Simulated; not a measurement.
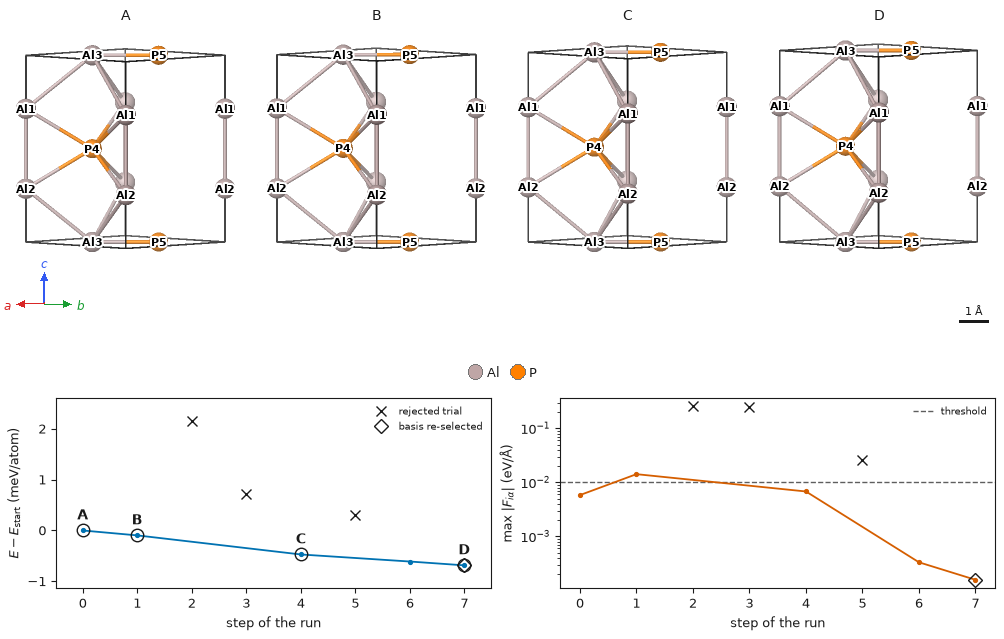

Frames of a relaxation of a crystal of Al3P2 (a generated structure, set up in P-6m2), marked on the history of the run. The picture is a ball-and-stick view of the cell of the calculation, seen from a free direction.

Computed with an electronic-structure code, DFT PBE, scalar-relativistic, plane waves, PAW. (plane-wave cutoff 420 eV; k-point mesh 12 × 12 × 6; occupations gaussian; smearing width 0.1 eV; no spin polarisation; cell and atoms relaxed; force threshold 0.01 eV/Å; at most 80 steps)

### Describe the path.

The energy falls by 0.7 meV per atom in 3 accepted moves (7 points after the start). Largest force component: 0.0058 eV/Å at the start, 0.00016 eV/Å at the end. The pressure goes from 0.03 to 0.01 GPa. The line search rejected the trial steps at points 2, 3, 5 of the run, counted from 0. The SCF was repeated once at an unchanged geometry on a basis and grid sized afresh for the cell, which shifted the energy by 0.1 meV per atom at most. The largest moves relative to the cell, 0.030 Å, are those of Al1 and Al2. Al1 goes along −c. P stays in place. Cell: a = b 3.994 → 3.968 Å (−0.6 %), c 6.528 → 6.694 Å (+2.5 %). Volume +1.2 %. Near-neighbour distances that change, for instance: Al1–Al3 2.967 → 3.005 Å, Al3–P5 2.306 → 2.291 Å, Al1–P4 2.696 → 2.686 Å, Al1–Al2 2.793 → 2.803 Å. The space group stays P-6m2 (No. 187). Cost: 90 s on 1 thread of Intel(R) Xeon(R) Platinum 8488C (Sapphire Rapids) (shared host), peak memory 0.45 GiB. Energy changes below include the shifts from bases selected anew. From step 0 to 1: volume +0.3 %, energy −0.1 meV per atom. From step 1 to 4: Al atoms move most (0.02 Å), volume +0.7 %, energy −0.4 meV per atom. From step 4 to 7: volume +0.3 %, energy −0.2 meV per atom.
